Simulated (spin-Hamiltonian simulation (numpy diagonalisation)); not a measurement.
# Cr⁵⁺: resonance fields against angle

Each point is a computed resonance of Cr⁵⁺ at 94 GHz for one direction of the field in the xy plane. Spin S = 1/2; g = 1.9418, 1.9538 and 1.9868 along x, y and z. Nuclei are left out.

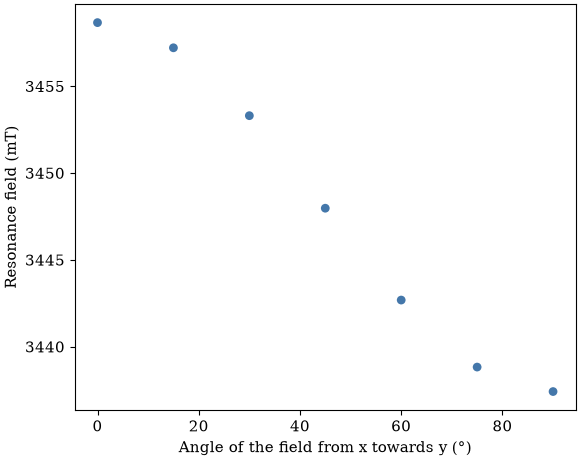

A spin 1/2 has one line at each angle. It sits at 3458.7 mT with the field along x and at 3437.4 mT along y, which gives g = 1.942 and 1.954 by hν = g μ_B B. In between g follows g² = gx² cos²θ + gy² sin²θ.
